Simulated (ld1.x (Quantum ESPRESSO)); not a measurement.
# Pseudopotential generation, with input and output: Se

Selenium (Se, Z = 34), core [Ar], reference valence 3d10 4s2 4p3 (an ion of charge +1), valence charge 16. Level asked for: ultrasoft potential, PBE, fully relativistic, made with ld1.x (Quantum ESPRESSO) 7.5.

### Input file
```
 &input
   title='Se', zed=34., rel=2, dft='PBE', iswitch=3,
   config='[Ar] 3d10 4s2 4p3', rel_dist='average',
   nld=5, rlderiv=1.70, eminld=-7.0, emaxld=5.0, deld=0.02
 /
 &inputp
   pseudotype=3, tm=.true., lloc=-1, rcloc=1.00,
   nlcc=.false.,
   which_augfun='PSQ', rmatch_augfun=0.45,
   file_pseudopw='Se.UPF', file_wfcaegen='ae.wfc', file_wfcncgen='nc.wfc', file_beta='beta', file_chi='chi', file_wfcusgen='us.wfc'
 /
6
4S  1  0   2.00   0.00  1.35  1.40  0.0
4S  1  0   0.00  -1.55  1.35  1.40  0.0
4P  2  1   3.00   0.00  1.30  1.55  0.0
4P  2  1   0.00   1.70  1.30  1.55  0.0
3D  3  2  10.00   0.00  0.50  0.60  0.0
3D  3  2   0.00  -4.35  0.50  0.60  0.0
 &test
   configts(1)='3d10 4s2 4p3'
 /
```

Run as:
```bash
ld1.x < Se.in > Se.out
```

### Output
```
     Program LD1 v.7.5
     --------------------------- All-electron run ----------------------------

     Se
     dirac relativistic calculation

     atomic number is 34.00
     dft =PBE   lsd =0 sic =0 latt =0  beta=0.20 tr2=1.0E-14
     Exchange-correlation= PBE
                           (   1   4   3   4   0   0   0)
     mesh =1211 r(mesh) =  99.34906 a.u. xmin = -7.00 dx = 0.01250
     1 Ry =  13.60569312 eV, c = 137.03599908

     n l j   nl                  e(Ry)          e(Ha)          e(eV)
     Spin orbit split results
     1 0 0.5 1S 1( 2.00)      -919.5873      -459.7937    -12511.6230
     2 0 0.5 2S 1( 2.00)      -118.8483       -59.4242     -1617.0139
     2 1 0.5 2P 1( 2.00)      -106.6964       -53.3482     -1451.6790
     2 1 1.5 2P 1( 4.00)      -103.6270       -51.8135     -1409.9170
     3 0 0.5 3S 1( 2.00)       -16.4588        -8.2294      -223.9328
     3 1 0.5 3P 1( 2.00)       -12.3033        -6.1516      -167.3948
     3 1 1.5 3P 1( 4.00)       -11.8716        -5.9358      -161.5211
     3 2 1.5 3D 1( 4.00)        -4.7130        -2.3565       -64.1239
     3 2 2.5 3D 1( 6.00)        -4.6472        -2.3236       -63.2285
     4 0 0.5 4S 1( 2.00)        -1.9736        -0.9868       -26.8525
     4 1 0.5 4P 1( 1.00)        -1.1542        -0.5771       -15.7036
     4 1 1.5 4P 1( 2.00)        -1.1217        -0.5608       -15.2610
     Averaged results
     1 0     1S 1( 2.00)      -919.5873      -459.7937    -12511.6230
     2 0     2S 1( 2.00)      -118.8483       -59.4242     -1617.0139
     2 1     2P 1( 6.00)      -104.6501       -52.3251     -1423.8376
     3 0     3S 1( 2.00)       -16.4588        -8.2294      -223.9328
     3 1     3P 1( 6.00)       -12.0155        -6.0077      -163.4790
     3 2     3D 1(10.00)        -4.6735        -2.3368       -63.5867
     4 0     4S 1( 2.00)        -1.9736        -0.9868       -26.8525
     4 1     4P 1( 3.00)        -1.1325        -0.5663       -15.4085

     final scf error:  9.0E-15 reached in  38 iterations

     Etot =   -4859.429034 Ry,   -2429.714517 Ha,  -66115.900192 eV

     Ekin =    4975.984152 Ry,    2487.992076 Ha,   67701.713360 eV
     Encl =  -11708.531975 Ry,   -5854.265987 Ha, -159302.692970 eV
     Eh   =    2048.338199 Ry,    1024.169099 Ha,   27869.060941 eV
     Exc  =    -175.219410 Ry,     -87.609705 Ha,   -2383.981524 eV

     normalization and overlap integrals

     s(1S/1S) =  1.000000  <r> =   0.0441  <r2> =    0.0026  r(max) =   0.0287
     s(2S/2S) =  1.000000  <r> =   0.1957  <r2> =    0.0452  r(max) =   0.1651
     s(2P/2P) =  1.000000  <r> =   0.1685  <r2> =    0.0349  r(max) =   0.1302
     s(2P/2P) =  1.000000  <r> =   0.1723  <r2> =    0.0363  r(max) =   0.1335
     s(3S/3S) =  1.000000  <r> =   0.5739  <r2> =    0.3793  r(max) =   0.5021
     s(3P/3P) =  1.000000  <r> =   0.5823  <r2> =    0.3981  r(max) =   0.4959
     s(3P/3P) =  1.000000  <r> =   0.5929  <r2> =    0.4125  r(max) =   0.5021
     s(3D/3D) =  1.000000  <r> =   0.6273  <r2> =    0.4922  r(max) =   0.4487
     s(3D/3D) =  1.000000  <r> =   0.6317  <r2> =    0.4990  r(max) =   0.4544
     s(4S/4S) =  1.000000  <r> =   1.7450  <r2> =    3.4782  r(max) =   1.4898
     s(4P/4P) =  1.000000  <r> =   2.0954  <r2> =    5.0893  r(max) =   1.7309
     s(4P/4P) =  1.000000  <r> =   2.1327  <r2> =    5.2711  r(max) =   1.7527

     ------------------------ End of All-electron run ------------------------

     --------------------- Generating US pseudopotential ---------------------

      Generating local potential from pseudized AE potential:
      Matching radius rcloc =   1.0000

      Local pseudo, rcloc= 0.999 Estimated cut-off energy=    24.30 Ry

     Fully relativistic calculation: |psi|^2

     Wfc 4S LC norm =  0.99989845 SC norm =  0.00009491 missing  0.00000664

     Wfc 4P LC norm =  0.99992898 SC norm =  0.00007048 missing  0.00000054

     Wfc 4P LC norm =  0.99993119 SC norm =  0.00005726 missing  0.00001155

     Wfc 3D LC norm =  0.99948648 SC norm =  0.00051347 missing  0.00000004

     Wfc 3D LC norm =  0.99949164 SC norm =  0.00050792 missing  0.00000044
      Wfc-us  4S rcutus= 1.417  Estimated cut-off energy=    21.64 Ry
      Wfc-us  4S rcutus= 1.417  Estimated cut-off energy=    22.18 Ry
      Wfc-us  4P rcutus= 1.566  Estimated cut-off energy=    29.86 Ry
      Wfc-us  4P rcutus= 1.566  Estimated cut-off energy=    29.74 Ry
      Wfc-us  4P rcutus= 1.566  Estimated cut-off energy=    34.90 Ry
      Wfc-us  4P rcutus= 1.566  Estimated cut-off energy=    34.53 Ry
      Wfc-us  3D rcutus= 0.606  Estimated cut-off energy=   309.08 Ry
      Wfc-us  3D rcutus= 0.606  Estimated cut-off energy=   308.93 Ry
      Wfc-us  3D rcutus= 0.606  Estimated cut-off energy=   310.20 Ry
      l=   2 integral=    0.000003137 r(ikk)     1.063047173

 %%%%%%%%%%%%%%%%%%%%%%%%%%%%%%%%%%%%%%%%%%%%%%%%%%%%%%%%%%%%%%%%%%%%%%%%%%%%%%
     Error in routine compute_chi (1):
     chi too large beyond r_c
 %%%%%%%%%%%%%%%%%%%%%%%%%%%%%%%%%%%%%%%%%%%%%%%%%%%%%%%%%%%%%%%%%%%%%%%%%%%%%%

     stopping ...
```

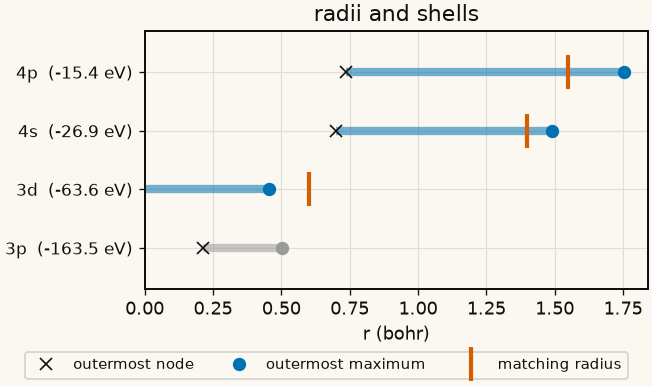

Figure 1. Outer shells of the all-electron reference atom: each bar runs from the outermost node (or the nucleus) to the outermost maximum of u(r); the tick is the radius chosen for the pseudo-wave. Shells without a tick have no pseudo-wave of their own. Levels, nodes and maxima are from ld1.x, scalar-relativistic.

- Radii against the shells: 3d: 0.60 bohr, outside the maximum; 4s: 1.40 bohr, between node and maximum; 4p: 1.55 bohr, between node and maximum.

### Outcome

- outcome: ended with an error
- hardware: 1 CPU thread, shared host

### What went wrong

The generator stopped with the message “compute_chi: chi too large beyond r_c”. In words: the function χ = (ε − T − V_loc)φ does not vanish beyond the cutoff radius.

The run behind this lasted 0.15 s of wall time on one thread (processor not recorded).
